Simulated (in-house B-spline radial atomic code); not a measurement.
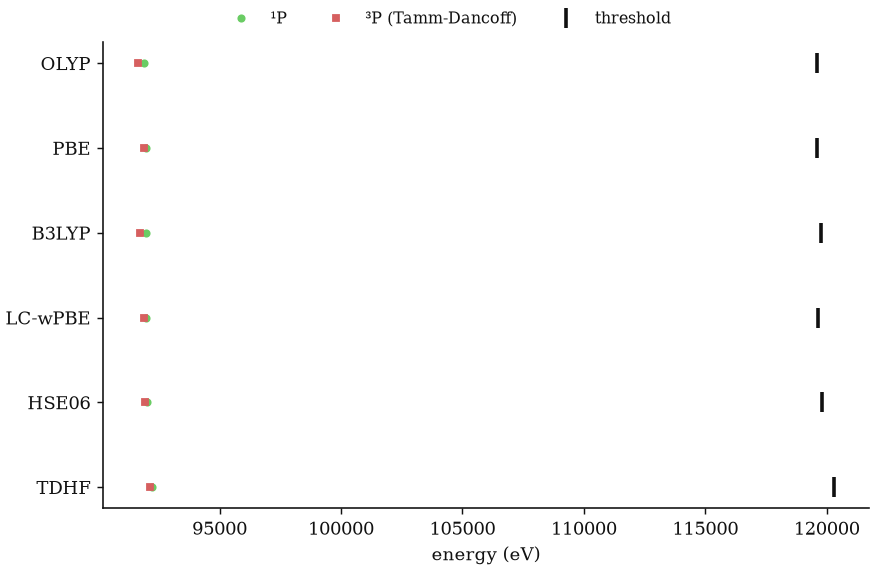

Ac⁸⁷⁺ (Z = 89), configuration 1s2. All runs are linear response, scalar-relativistic (spin-free X2C), without spin-orbit coupling, computed with an in-house B-spline radial code. The plot shows the lowest ¹P (full response) and ³P (Tamm-Dancoff) excitations, 1s→2p, by B3LYP, HSE06, LC-wPBE, OLYP, PBE and TDHF, with each method's ionisation threshold.

Q: How do the methods compare?

A: The ¹P energy runs from 91.88 keV (OLYP) to 92.21 keV (TDHF), the ³P energy from 91.63 keV (OLYP) to 92.13 keV (TDHF). The gap between the two (full singlet less Tamm-Dancoff triplet) is smallest for LC-wPBE (83.8 eV) and largest for OLYP (242.6 eV). The thresholds spread from 119.6 keV to 120.3 keV.

Timing: 6 timed runs behind this needed 0.2 to 0.3 s of wall time each (median 0.2 s), on one thread of Arm Neoverse N1. The hosts were shared with other jobs.
